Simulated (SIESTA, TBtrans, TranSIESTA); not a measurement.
# 3 layers of Pt in Ni(111), on the host's in-plane sites: electron transport, part 3 of 3

How much does the conductance of 3 layers of Pt in Ni(111), on the host's in-plane sites change when one lead's moments are turned? The current runs along the third cell vector; the first and last atoms are layers of the leads.

SIESTA 5.4.2, TranSIESTA 5.4.2 and TBtrans 5.4.2; PBE, numerical atomic orbitals (SZP), PseudoDojo norm-conserving files converted to PSML; Green functions with half-infinite leads (the session's first sound run).

So far, conductance (G₀): step 4 (transmission at zero bias, case parallel) 0.491.

### 5. The second electrode, moments turned, case antiparallel

This step: PBE, numerical atomic orbitals (SZP), PseudoDojo norm-conserving files converted to PSML; periodic bulk run (SIESTA 5.4.2).

System of this step: principal layer of the right lead, moments turned. The cell holds 6 atoms: 6 Ni. Its edges and angles: a = 2.489 Å, b = 2.489 Å, c = 12.194 Å, α = 90.0°, β = 90.0°, γ = 60.0°. The structure's axis is c.

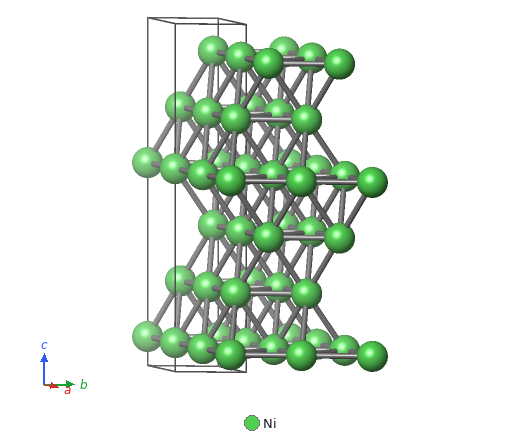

The cell of this step (nickel green). 3×2×1 cells are drawn. Some periodic images of atoms are drawn too.

With opposed moments the two leads differ, so the upper one needs an electrode run of its own, started with the moments turned.

Contents of ELECR.fdf:

```
SystemLabel ELECR
NumberOfAtoms 6
NumberOfSpecies 2
%block ChemicalSpeciesLabel
  1 28 Ni
  2 78 Pt
%endblock ChemicalSpeciesLabel
LatticeConstant 1.0 Ang
%block LatticeVectors
  2.489016 0.000000 0.000000
  1.244508 2.155551 0.000000
  0.000000 0.000000 12.193638
%endblock LatticeVectors
AtomicCoordinatesFormat Ang
%block AtomicCoordinatesAndAtomicSpecies
  0.000000 0.000000 1.016136 1
  1.244508 0.718517 3.048409 1
  2.489016 1.437034 5.080682 1
  0.000000 0.000000 7.112955 1
  1.244508 0.718517 9.145228 1
  2.489016 1.437034 11.177501 1
%endblock AtomicCoordinatesAndAtomicSpecies
%block DM.InitSpin
  1 -0.70
  2 -0.70
  3 -0.70
  4 -0.70
  5 -0.70
  6 -0.70
%endblock DM.InitSpin
XC.Functional GGA
XC.Authors PBE
PAO.BasisSize SZP
PAO.EnergyShift 0.01 Ry
PAO.SplitNorm 0.15
Mesh.Cutoff 300 Ry
ElectronicTemperature 300 K
Spin polarized
MaxSCFIterations 200
SCF.MustConverge true
SCF.DM.Tolerance 0.0001
SCF.H.Tolerance 0.001 eV
SCF.Mixer.Method Pulay
SCF.Mixer.Weight 0.05
SCF.Mixer.History 10
WriteMullikenPop 1
%block kgrid.MonkhorstPack
  10 0 0 0.0
  0 10 0 0.0
  0 0 8 0.0
%endblock kgrid.MonkhorstPack
Diag.ParallelOverK true
TS.HS.Save true
TS.DE.Save true
```

Started as:

```bash
$ OMP_NUM_THREADS=1 mpirun -n 4 siesta ELECR.fdf > antiparallel.lead2.out
```

The program printed:

```text
[set-up: chosen lines alone; mixer, timer, moment and ruler lines and repeats of a warning are left out throughout]
                           *  WELCOME TO SIESTA  *
reinit: Reading from file ELECR.fdf
reinit: System Label: ELECR
Semicore shell(s) with  8 electrons included in the valence for Ni
Semicore shell(s) with  8 electrons included in the valence for Pt
# WARNING: This information might be incomplete!
siesta: System type = bulk
initatomlists: Number of atoms, orbitals, and projectors:      6    78   108
redata: Spin configuration                          = collinear
redata: Mesh Cutoff                                 =   300.0000 Ry
redata: Max. number of SCF Iter                     =      200
Total number of electrons:   108.000000
siesta: k-grid: Number of k-points = 449
Attempting to read DM from file... Failed...
InitMesh: MESH = 24 x 24 x 128 = 73728
InitMesh: Mesh cutoff (required, used) =   300.000   304.548 Ry
[...]
iscf     Eharris(eV)        E_KS(eV)     FreeEng(eV)     dDmax    Ef(eV) dHmax(eV)
   scf:    1   -27373.071437   -27378.057431   -27378.079265  0.908078 -0.913461  7.684581
   scf:    2   -27380.580183   -27379.343296   -27379.365322  0.014322 -1.161329  6.788759
   scf:    3   -27385.237033   -27383.734921   -27383.758129  0.093632 -2.994284  0.206974
   scf:    4   -27383.745897   -27383.745997   -27383.768872  0.005237 -2.884696  0.370918
   scf:    5   -27383.766966   -27383.756310   -27383.778612  0.004680 -2.890087  0.156147
   scf:    6   -27383.758581   -27383.757550   -27383.779812  0.000918 -2.905185  0.059073
   scf:    7   -27383.758563   -27383.758123   -27383.780317  0.000745 -2.916886  0.018111
   scf:    8   -27383.758833   -27383.758471   -27383.780522  0.001409 -2.917547  0.027915
   scf:    9   -27383.758808   -27383.758637   -27383.780583  0.001049 -2.917663  0.008329
   scf:   10   -27383.758741   -27383.758692   -27383.780599  0.000486 -2.917719  0.008979
   scf:   11   -27383.758697   -27383.758695   -27383.780603  0.000045 -2.916879  0.005689
   scf:   12   -27383.758694   -27383.758694   -27383.780603  0.000020 -2.916869  0.005999
   scf:   13   -27383.758716   -27383.758706   -27383.780606  0.000061 -2.914688  0.000844
SCF Convergence by DM+H criterion
max |DM_out - DM_in|         :     0.0000610126
max |H_out - H_in|      (eV) :     0.0008441119
SCF cycle converged after 13 iterations
[...]
siesta: E_KS(eV) =           -27383.7587
[...]
Max    0.000155    constrained
[...]
siesta: Final energy (eV):
siesta:  Band Struct. =   -3978.802361
siesta:       Kinetic =   13032.338937
siesta:       Hartree =    7717.678947
siesta:         Edftu =       0.000000
siesta:       Eso     =       0.000000
siesta:    Ext. field =       0.000000
siesta:         Exch. =   -3330.927214
siesta:         Corr. =    -180.811323
siesta:     Bulk bias =       0.000000
siesta:   Exch.-corr. =   -3511.738536
siesta:  Ion-electron =  -28805.246084
siesta:       Ion-ion =  -15816.791971
siesta:       Ekinion =       0.000000
siesta: D3 dispersion =       0.000000
siesta:         Total =  -27383.758706
siesta:         Fermi =      -2.914688
[...]
WARNING: BASIS_ENTHALPY and BASIS_HARRIS_ENTHALPY files are deprecated. They will be removed in future releases.
[...]
Mulliken Atomic Populations:
Atom #   charge [q] valence [e]      Sz [e]  Species
     1     0.000035   17.999965   -0.722191  Ni
     2    -0.000047   18.000047   -0.722153  Ni
     3     0.000013   17.999987   -0.722174  Ni
     4     0.000014   17.999986   -0.722175  Ni
     5    -0.000047   18.000047   -0.722153  Ni
     6     0.000033   17.999967   -0.722191  Ni
-------------------------------------------
 Total    -0.000000               -4.333038
[...]
Job completed
Job completed
```

The job ended after 22 s (4 MPI ranks of Arm Neoverse V1, shared host; peak memory 0.7 GiB).

This step gave:

```
orbitals : 78
```

### 6. The junction at zero bias, case antiparallel

This step: PBE, numerical atomic orbitals (SZP), PseudoDojo norm-conserving files converted to PSML; open system by non-equilibrium Green functions (TranSIESTA 5.4.2).

System of this step: 3 layers of Pt in Ni(111), on the host's in-plane sites, antiparallel. The cell holds 21 atoms: 18 Ni and 3 Pt. Cell: a = 2.489 Å, b = 2.489 Å, c = 45.328 Å, α = 90.0°, β = 90.0°, γ = 60.0°. Regions: left electrode layer, 6 atoms (6 Ni); scattering region, 9 atoms (6 Ni and 3 Pt); right electrode layer, 6 atoms (6 Ni). The structure's axis is c.

Changed here: antiparallel.

Contents of DEV.fdf:

```
SystemLabel DEV
NumberOfAtoms 21
NumberOfSpecies 2
%block ChemicalSpeciesLabel
  1 28 Ni
  2 78 Pt
%endblock ChemicalSpeciesLabel
LatticeConstant 1.0 Ang
%block LatticeVectors
  2.489016 0.000000 0.000000
  1.244508 2.155551 0.000000
  0.000000 0.000000 45.327665
%endblock LatticeVectors
AtomicCoordinatesFormat Ang
%block AtomicCoordinatesAndAtomicSpecies
  0.000000 0.000000 1.016136 1
  1.244508 0.718517 3.048409 1
  2.489016 1.437034 5.080682 1
  0.000000 0.000000 7.112955 1
  1.244508 0.718517 9.145228 1
  2.489016 1.437034 11.177501 1
  0.000000 0.000000 13.209774 1
  1.244508 0.718517 15.242047 1
  2.489016 1.437034 17.274320 1
  0.000000 0.000000 19.748249 2
  1.244508 0.718517 22.663833 2
  2.489016 1.437034 25.579417 2
  0.000000 0.000000 28.053345 1
  1.244508 0.718517 30.085618 1
  2.489016 1.437034 32.117891 1
  0.000000 0.000000 34.150164 1
  1.244508 0.718517 36.182437 1
  2.489016 1.437034 38.214710 1
  0.000000 0.000000 40.246983 1
  1.244508 0.718517 42.279256 1
  2.489016 1.437034 44.311529 1
%endblock AtomicCoordinatesAndAtomicSpecies
%block DM.InitSpin
  1 0.70
  2 0.70
  3 0.70
  4 0.70
  5 0.70
  6 0.70
  7 0.70
  8 0.70
  9 0.70
  13 -0.70
  14 -0.70
  15 -0.70
  16 -0.70
  17 -0.70
  18 -0.70
  19 -0.70
  20 -0.70
  21 -0.70
%endblock DM.InitSpin
XC.Functional GGA
XC.Authors PBE
PAO.BasisSize SZP
PAO.EnergyShift 0.01 Ry
PAO.SplitNorm 0.15
Mesh.Cutoff 300 Ry
ElectronicTemperature 300 K
Spin polarized
MaxSCFIterations 200
SCF.MustConverge true
SCF.DM.Tolerance 0.002
SCF.H.Tolerance 0.03 eV
TS.SCF.DM.Tolerance 0.0001
TS.SCF.H.Tolerance 2.205e-04 Ry
SCF.Mixer.Method Pulay
SCF.Mixer.Weight 0.05
SCF.Mixer.History 10
WriteMullikenPop 1
%block kgrid.MonkhorstPack
  10 0 0 0.0
  0 10 0 0.0
  0 0 2 0.0
%endblock kgrid.MonkhorstPack
%block TS.Elecs
  Left
  Right
%endblock TS.Elecs
%block TS.Elec.Left
  HS ELEC.TSHS
  DM-init bulk
  chemical-potential Left
  semi-inf-direction -A3
  electrode-position 1
  bulk true
  Eta 0.0001 eV
  Out-of-core true
  tbt.Out-of-core false
%endblock TS.Elec.Left
%block TS.Elec.Right
  HS ELECR.TSHS
  DM-init bulk
  chemical-potential Right
  semi-inf-direction +A3
  electrode-position end -1
  bulk true
  Eta 0.0001 eV
  Out-of-core true
  tbt.Out-of-core false
%endblock TS.Elec.Right
%block TS.ChemPots
  Left
  Right
%endblock TS.ChemPots
%block TS.ChemPot.Left
  mu V/2
  contour.eq
    begin
      C-Left
      T-Left
    end
%endblock TS.ChemPot.Left
%block TS.Contour.C-Left
  part circle
  from -130.0 eV + V/2 to -10 kT + V/2
  points 40
  method g-legendre
%endblock TS.Contour.C-Left
%block TS.Contour.T-Left
  part tail
  from prev to inf
  points 10
  method g-fermi
%endblock TS.Contour.T-Left
%block TS.ChemPot.Right
  mu -V/2
  contour.eq
    begin
      C-Right
      T-Right
    end
%endblock TS.ChemPot.Right
%block TS.Contour.C-Right
  part circle
  from -130.0 eV - V/2 to -10 kT - V/2
  points 40
  method g-legendre
%endblock TS.Contour.C-Right
%block TS.Contour.T-Right
  part tail
  from prev to inf
  points 10
  method g-fermi
%endblock TS.Contour.T-Right
TS.Elecs.Neglect.Principal true
TS.Contours.Eq.Pole 2.5 eV
%block TS.Contours.nEq
  neq
%endblock TS.Contours.nEq
%block TS.Contour.nEq.neq
  part line
  from -|V|/2 - 5 kT to |V|/2 + 5 kT
  delta 0.02 eV
  method mid-rule
%endblock TS.Contour.nEq.neq
Diag.ParallelOverK true
SaveElectrostaticPotential true
DM.UseSaveDM true
SolutionMethod transiesta
TS.Voltage 0 eV
TS.SCF.dQ.Converge false
TS.Contours.nEq.Eta 0.005 eV
```

Started as:

```bash
$ OMP_NUM_THREADS=1 mpirun -n 4 siesta DEV.fdf > antiparallel.scf0.out
```

The program printed:

```text
[...]
initatomlists: Number of atoms, orbitals, and projectors:     21   273   420
siesta: k-grid: Number of k-points = 116
ts: Voltage                                         =    0.0000 Volts
Attempting to read DM, EDM from TSDE file... Failed...
Attempting to read DM from file... Failed...
InitMesh: MESH = 24 x 24 x 480 = 276480
[...]
iscf     Eharris(eV)        E_KS(eV)     FreeEng(eV)     dDmax    Ef(eV) dHmax(eV)
[...]
ts-scf:   14  -110079.575068  -110079.577367  -110079.577367  0.000019 -3.590548  0.060832
[...]
ts-scf:   16  -110079.580771  -110079.580163  -110079.580163  0.000006 -3.590548  0.004596
ts-q:   161.813   107.812     0.187   107.812     0.187 -0.205E-02  0.723E-04
ts-scf:   17  -110079.580273  -110079.580203  -110079.580203  0.000014 -3.590548  0.002733
[...]
SCF Convergence by DM+H criterion
max |DM_out - DM_in|         :     0.0000137194
max |H_out - H_in|      (eV) :     0.0027331404
     Q(TS) - Q(dev)          :    -0.0020485542
SCF cycle converged after 17 iterations
Total charge                  [Q]  :    188.99901    188.99894    377.99795
Excess charge                [dQ]  : -2.04855E-03
siesta:         Total =  -92805.109186
siesta:         Fermi =      -3.590548
Job completed
```

Wall time 9.1 min (4 MPI ranks); peak memory 0.91 GiB.

This step gave:

```
orbitals                         : 273
excess charge of the open region : -0.00205 e
```

The open region is not held to a fixed charge; it ends 0.0021 electron under neutrality, which is small.

### 7. Transmission at zero bias, case antiparallel

This step: PBE, numerical atomic orbitals (SZP), PseudoDojo norm-conserving files converted to PSML; open system by non-equilibrium Green functions (TBtrans 5.4.2).

Contents of TBT.fdf:

```
TS.Voltage 0 eV
%block TBT.k
  20 0 0 0.0
  0 20 0 0.0
  0 0 1 0.0
%endblock TBT.k
%block TBT.Contour.line
  from -1.02 eV to 1.02 eV
  delta 0.04 eV
  method mid-rule
%endblock TBT.Contour.line
TBT.T.Bulk true
TBT.DOS.Gf true
TBT.T.Eig 0
TBT.Elecs.Eta 0.0001 eV
%include DEV.fdf
```

Started as:

```bash
$ OMP_NUM_THREADS=1 mpirun -n 4 tbtrans TBT.fdf > antiparallel.tbt0.out
```

The program printed:

```text
[set-up: chosen lines alone; mixer, timer, moment and ruler lines and repeats of a warning are left out throughout]
                           *  WELCOME TO TBtrans  *
reinit: Reading from file TBT.fdf
reinit: System Label: DEV
tbt: Number of transport k-points = 202
tbt: Electronic temperature (reference)             =  300.0000 K
tbt: No applied bias
tbt:           >> Electrodes <<
tbt: >> Left
tbt:   Chemical shift                               =    0.000000 eV
tbt:   Electronic temperature                       =  300.000000 K
[...]
Left principal cell is perfect!
 Right principal cell is perfect!
Region (9): [A]-device
  [ 7 -- 15 ]
  [ 1 -- 6 ]
  [ 7 -- 9 ]
  [ 16 -- 21 ]
  [ 13 -- 15 ]
Region (4): [TRI] device region
tbt: [memory] sum of electrode and sparse: 5.254 MB
tbt: Estimated file size of DEV.TBT_UP.nc: 10.859 MB
[...]
Currents (ensure entire Fermi function window):
Left -> Right, V [V] / I [A]:  0.00000     V /  0.00000     A
Left -> Right, V [V] / P [W]:  0.00000     V /  0.00000     W
[...]
tbt: Estimated file size of DEV.TBT_DN.nc: 10.859 MB
[...]
Currents (ensure entire Fermi function window):
Left -> Right, V [V] / I [A]:  0.00000     V /  0.00000     A
Left -> Right, V [V] / P [W]:  0.00000     V /  0.00000     W
```

Wall time 4.3 min (4 MPI ranks); peak memory 0.25 GiB.

This step gave:

| Quantity | Value |
| --- | --- |
| transmission of spin up | 0.3396 |
| transmission of spin down | 0.3396 |
| conductance | 0.3479 G₀ |
| conductance per area | 5.02e14 S/m² |

Each spin. The transmission, up = down by energy, zero at the Fermi level:

```tsv
energy (eV)	transmission, up = down
-1.000	0.568
-0.880	0.654
-0.840	0.644
-0.680	0.593
-0.520	0.352
-0.400	0.339
-0.240	0.346
-0.080	0.338
-0.040	0.371
0.000	0.340
0.080	0.332
0.240	0.378
0.360	0.394
0.400	0.344
0.520	0.333
0.680	0.316
0.840	0.276
1.000	0.245
```

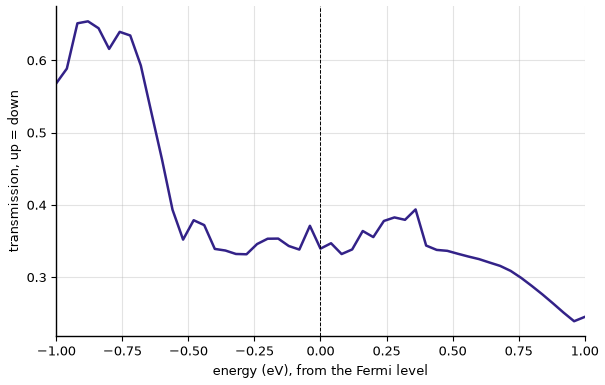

Transmission, up = down, plotted against energy.

The conductance is 0.348 G0, 29 % under that of the case parallel. Per area that is a resistance of 0.00199 Ω µm².

### 8. Magnetoresistance

This step: magnetoresistance from the two alignments (SIESTA post-processed).

The two alignments give the magnetoresistance, (G parallel − G antiparallel) / G antiparallel.

This step gave:

```yaml
conductance_parallel: 0.4910 G₀
conductance_antiparallel: 0.3479 G₀
magnetoresistance: 41.10 %
```

### 9. What came out

* conductance, parallel: 0.491 G₀
* conductance, antiparallel: 0.348 G₀
* magnetoresistance: 41.1 %

Turning one lead's moments takes the conductance from 0.491 to 0.348 G0, a magnetoresistance of (0.4910 − 0.3479) / 0.3479 = 41.1 %. In the case parallel the junction passes 41 % of what the lead's channels allow. Its spin polarisation (up − down)/(up + down) at the Fermi level is -22 %, and it runs from -25 to -21 % within 0.08 eV. The geometry stands as built, unrelaxed; at zero bias the first case bears forces up to 0.74 eV/Å on atoms away from the electrode layers. The transverse mesh and the energy step were not refined, so the conductance is not shown to be converged. TranSIESTA warns that the electrodes have fewer than the 20 k-points along the current that it recommends. The film keeps the host's in-plane lattice and layer stacking, a strained phase that need not be stable. Moments are collinear throughout. Spin-orbit coupling is left out. Of the session's 8 records, 1 is not shown: repeated electrode runs and relaxations, cycles of the same form as earlier ones, some side tests of settings, or summaries that rest on unsound runs.

[Logs are printed without paths, hosts, clocks, repeated set-up lines and the standing remarks that a program may print on its own settings, such as how far it seeks lower states.]

[Hosts, paths, dates, database ids (printed as entryN), source tags and the programs' standing remarks are cut or masked in the printed files.]

[The hand estimate by Mott's formula is printed only where it lies within 25 % of the full integral.]
